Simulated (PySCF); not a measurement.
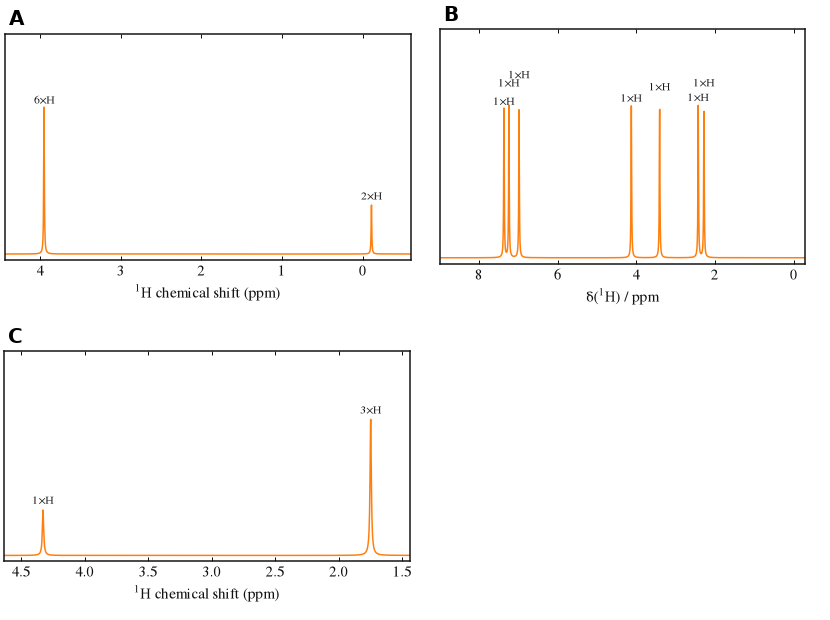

GIAO shifts, PBE0/pcSseg-1 (IEF-PCM benzene) in PySCF 2.14.0, at a PBE0-D3(BJ)/def2-SVP geometry (no frequency check), against TMS for ¹H computed at the same level. fully decoupled, line heights follow the number of nuclei, widths are arbitrary (no quadrupolar broadening); values of one conformer, averaged over methyl-type rotors and exact or near symmetry.

> Assign the panels.
1. CH₈Si₂, SMILES [SiH3]C[SiH3]
2. C₉H₇F, SMILES C#CC1=C[C@@H]2C=C[C@@]1(F)C2
3. C₃H₄ClN, SMILES C[C@@H](Cl)C#N

A: 1 (3.95 (6 H), −0.11 (2 H) ppm)
B: 2 (7.37 (1 H), 7.24 (1 H), 6.98 (1 H), 4.13 (1 H), 3.41 (1 H), 2.42 (1 H), 2.28 (1 H) ppm)
C: 3 (4.33 (1 H), 1.75 (3 H) ppm)

Cost: 3 timed runs behind this (PBE0/pcSseg-1 NMR shielding; inputs of 9 to 17 atoms) needed 4.8 to 39 s of wall time each, on one thread of Arm Neoverse V1 or Arm Neoverse V2. The hosts were shared, so the times are rough.
